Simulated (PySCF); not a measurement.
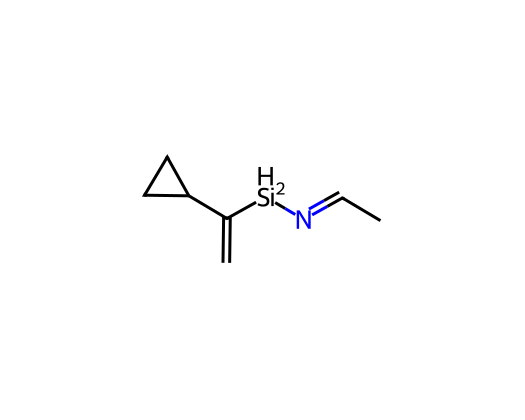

Computed geometry: GFN2-xTB optimisation. No frequency run is at hand to confirm it as a minimum. Level of theory: PBE0/pcSseg-1, gas phase (PySCF 2.14.0).

### What is the HOMO energy (Kohn–Sham orbital)?

−6.76 eV.

### Give the LUMO energy (Kohn–Sham orbital) at this level.

−0.41 eV.

### What is the dipole moment?

1.29 D.

The geometry is semi-empirical. Around Si such bond lengths and angles can be off by a tenth of an ångström or more and by several degrees, and values that hang on the shape move with them.

Cost: the PBE0/pcSseg-1 NMR shielding run behind this (22 atoms in its input) took 1.8 min of wall time on one thread of Intel Xeon at 2.5 GHz, with a peak memory of 1.1 GiB. The host was shared with other jobs.
